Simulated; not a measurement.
# W3C: from a guess to a relaxed structure

Where does this trial cell of W3C go when cell and atoms are let free?

Program: an electronic-structure code. Level of theory: DFT PBE, scalar-relativistic, plane waves, PAW. These are calculated values, not measurements.

**1. The system as given**

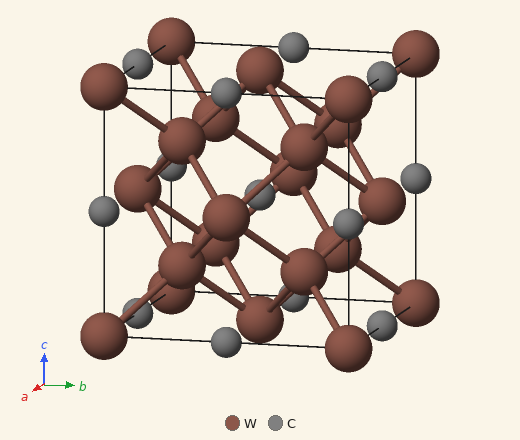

The starting structure, seen slightly off an axis (tungsten brown, carbon grey). Atoms on the faces are drawn again on the opposite ones. The cell drawn here is the conventional one.

As a file:

```cif
data_structure
_symmetry_space_group_name_H-M 'P 1'
_symmetry_Int_Tables_number 1
_cell_length_a 4.8288
_cell_length_b 4.8288
_cell_length_c 4.8288
_cell_angle_alpha 60.000
_cell_angle_beta 60.000
_cell_angle_gamma 60.000
_cell_volume 79.62
loop_
_atom_site_label
_atom_site_type_symbol
_atom_site_fract_x
_atom_site_fract_y
_atom_site_fract_z
_atom_site_occupancy
W1 W 0.75000 0.75000 0.75000 1
W2 W 0.00000 0.00000 0.00000 1
W3 W 0.25000 0.25000 0.25000 1
C1 C 0.50000 0.50000 0.50000 1
```

Recipe of the guess: random cell by space group and Wyckoff sites (Fm-3m, No. 225). Its size is a rough estimate.

**2. A first look at the guess**

Contents of input.yaml:

```yaml
crystal:
  lattice:
    - [0.0, 3.41447098, 3.41447098]
    - [3.41447098, 0.0, 3.41447098]
    - [3.41447098, 3.41447098, 0.0]
  atoms:
    - { symbol: W, position: [0.75, 0.75, 0.75] }
    - { symbol: W, position: [0.0, 0.0, 0.0] }
    - { symbol: W, position: [0.25, 0.25, 0.25] }
    - { symbol: C, position: [0.5, 0.5, 0.5] }
basis:
  ecutwfc: 420
kpoints:
  mp_grid: { grid: [4, 4, 4] }
hamiltonian:
  xc: pbe
scf:
  occupations: { method: gaussian, width: 0.1 }
  lower_state_search: "off"
output:
  forces: true
  stress: true
  eigenvalues: true
```

Command:

```bash
dft run input.yaml --threads 1 --pin off --max-ram 2560MiB --backend cpu --events-out ev --progress --plain --runs-dir out
```

The program printed (excerpt; [...] marks lines left out):

```text
Warning: RAYON_NUM_THREADS=1 ignored (pool sized by the plan → 1); use --threads N
[...]
Pseudopotentials: kind: paw
Pseudopotential: W, paw, valence charge 14, recommended cutoff 420 eV (normal), W.paw
Pseudopotential: C, paw, valence charge 4, recommended cutoff 420 eV (normal), C.paw
Functional definition: PBE
[...]
Crystal: 4 atoms, lattice volume = 79.616 Å³
Basis set: ecut = 420 eV, 1471 PW (Γ), exchange–correlation on 72×72×72 points (8 copies of the dense FFT grid, shifted against one another)
Bands: 28, of which v1, the nominal top of the filled ones, is band 23 counted from 1 (22 counted from 0)
Symmetry: 48 space group operations
Space group: Fm-3m (ITA 225), of the structure as read, at distance tolerance 4.3e-5 Å
[...]
SCF converged after 6 iterations
Free energy (F): -31395.661895 eV
[...]
E sigma→0 (E₀):  -31395.649140 eV
Entropy (-TS):   -0.025509 eV (-6.377 meV/atom)
Fermi energy:    13.128553 eV
[...]
--- Forces (eV/Å), atoms counted from 1 ---
  atom   1  W      0.00000000     0.00000000     0.00000000
  atom   2  W     -0.00000000     0.00000000     0.00000000
  atom   3  W      0.00000000     0.00000000     0.00000000
  atom   4  C      0.00000000    -0.00000000     0.00000000
[...]
--- Stress (GPa, compression-positive) ---
      -40.638304      -0.000000       0.000000
        0.000000     -40.638304      -0.000000
       -0.000000       0.000000     -40.638304
  P = ⅓ Tr σ = -40.6383 GPa (-406.383 kbar)
--- Band table (eV; the first three rows and the last of 8) ---
[...]
```

Wall time 2.5 s (1 thread of Intel Xeon at 2.50GHz (Skylake/Cascade Lake), shared host); peak memory 0.34 GiB.

From the probe: pressure -40.6 GPa, largest force 0.00 eV/Å, gap on this mesh none (metal). A guess like this is first relaxed loosely on the coarse mesh.

(Continued in part 2 of 3.)
